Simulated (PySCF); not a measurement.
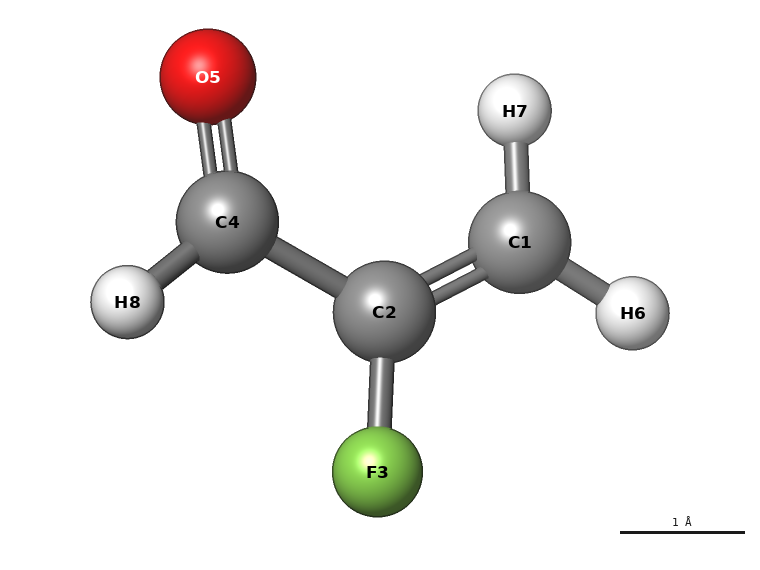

The atoms are numbered. The geometry was computed by an optimisation with PBE0-D3(BJ)/def2-SVP. No frequency run is at hand to confirm it as a minimum.

What is the geometry at C2?

Answer. C2 has 3 neighbours (C1 at 1.33, F3 at 1.33, C4 at 1.49 Å); the arrangement is trigonal planar.

How are the neighbours of atom 1 arranged?

Answer. C1 has 3 neighbours (C2 at 1.33, H6 at 1.09, H7 at 1.09 Å); the arrangement is trigonal planar.

How are the neighbours of atom 4 arranged?

Answer. C4 has 3 neighbours (C2 at 1.49, O5 at 1.20, H8 at 1.12 Å); the arrangement is trigonal planar.

What is the dihedral angle F3–C2–C4–O5?

Answer. 180° in size, that is anti.

The PBE0-D3(BJ)/def2-SVP geometry optimisation behind this (8 atoms in its input) took 12 s of wall time on one thread (processor not recorded).
